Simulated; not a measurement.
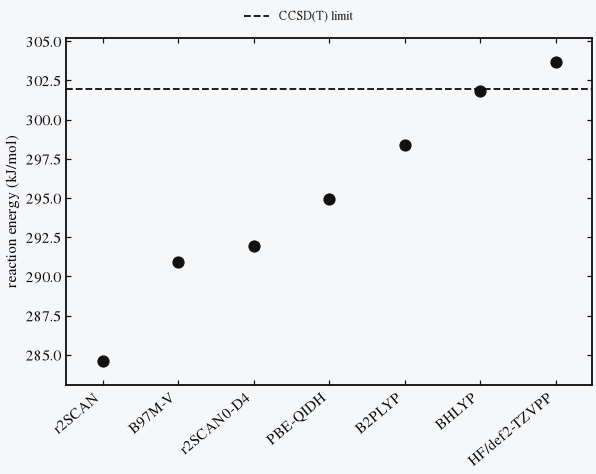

Electronic reaction energy of CH₅F₂NSi (N[SiH](F)CF) → CH₅F₂NSi (NC(F)(F)[SiH3]) (SMILES in brackets) at several levels (functionals in def2-TZVPP unless a basis is named), isolated molecules at PBE0-D4 triple-zeta geometries, minima by their frequencies, no zero-point or thermal terms. The line is frozen-core CCSD(T) at the basis limit (MP2 extrapolated from triple and quadruple zeta, plus CCSD(T) less MP2 in a smaller set). PBE-QIDH and B2PLYP hold a correlation term that converges slowly with the basis, so part of the distance to the limit is basis error. No dispersion term is added to r2SCAN, PBE-QIDH, B2PLYP and BHLYP. The limit lies 8.3 kJ/mol from CCSD(T)/def2-TZVPP, so the line itself is uncertain by a part of that.

What range do the values span, the line included?

Answer. From 284.6 kJ/mol (r2SCAN) to 303.7 kJ/mol (HF/def2-TZVPP).

Give the values.

Answer.
```csv
level,kJ/mol,less CCSD(T) limit
r2SCAN,284.6,−17.4
B97M-V,290.9,−11.1
r2SCAN0-D4,291.9,−10.1
PBE-QIDH,295.0,−7.0
B2PLYP,298.4,−3.6
BHLYP,301.9,−0.1
HF/def2-TZVPP,303.7,1.7
CCSD(T) limit,302.0,0.0
```

Note: one conformer of each flexible molecule.
